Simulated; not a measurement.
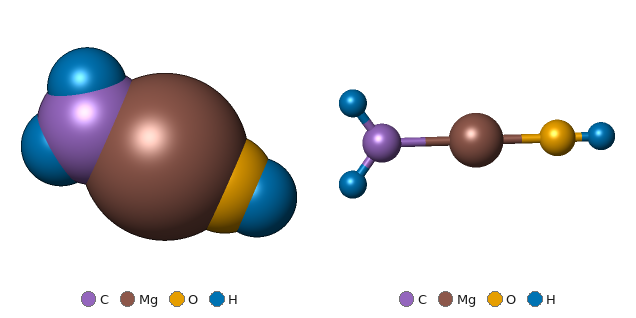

Source: calculation with the program.

Two views of one molecule.

The species is neutral and a spin doublet.

Count the atoms of each element.

Answer. CH3MgO, 6 atoms: 1 carbon, 3 hydrogen, 1 magnesium and 1 oxygen.

Count the bonded pairs by element.

Answer. 2 C–H, 1 C–Mg, 1 Mg–O, 1 O–H.

Give a SMILES string for it.

Answer. [CH2][Mg][OH]

Cost: the PBE0-D4/def2-TZVP relaxation behind this (6 atoms in its input) took 38 s of wall time on 2 threads of Arm Neoverse V2. The host was shared with other jobs. The program was a development build.
